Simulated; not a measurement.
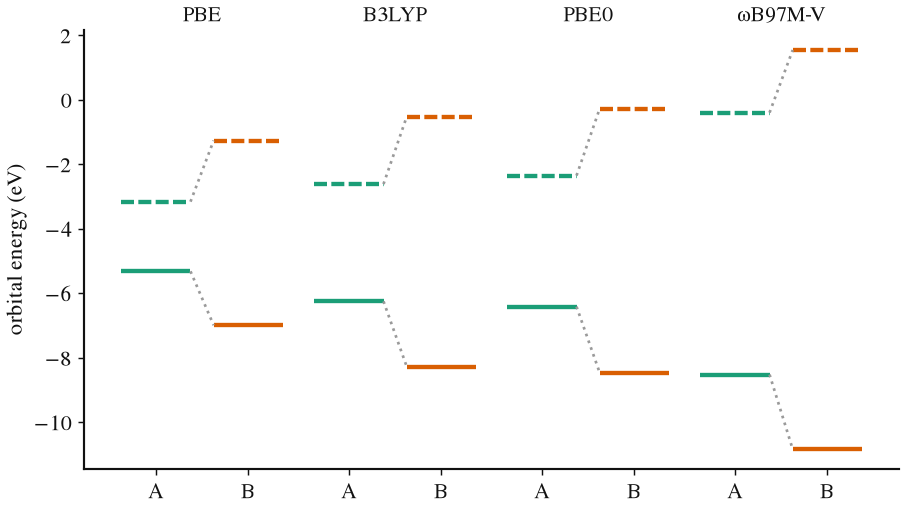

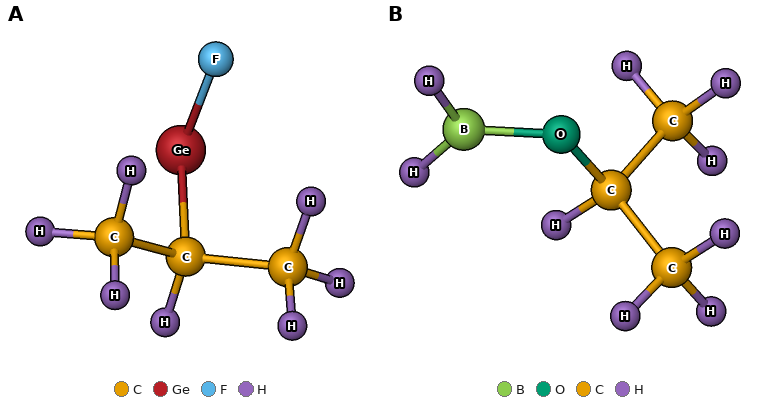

One change: A, C₃H₇FGe (SMILES C[CH](C)[Ge][F]), becomes B, C₃H₉BO (SMILES BOC(C)C). GeF (bound through Ge) on C is replaced by BH₂O (bound through O). HOMO (solid) and LUMO (dashed) computed in def2-TZVPP at PBE0-D4/def2-TZVP geometries, both minima by their frequencies, gas phase. Empty levels above zero depend strongly on the basis.

### What does the change do to HOMO and LUMO?

PBE: the HOMO falls by 1.67 eV, the LUMO rises by 1.90 eV, and the separation goes from 2.16 to 5.73 eV. B3LYP: the HOMO falls by 2.02 eV, the LUMO rises by 2.09 eV, and the separation goes from 3.64 to 7.74 eV. PBE0: the HOMO falls by 2.05 eV, the LUMO rises by 2.08 eV, and the separation goes from 4.06 to 8.19 eV. ωB97M-V: the HOMO falls by 2.32 eV, the LUMO rises by 1.94 eV, and the separation goes from 8.12 to 12.38 eV.

### Do the functionals agree on the effect?

They agree on the direction for both levels; the HOMO shift lies between −2.32 and −1.67 eV and the LUMO shift between 1.90 and 2.09 eV, while the separations themselves differ by up to 6.7 eV between functionals.

Known limits of this run: one conformer of each flexible molecule.
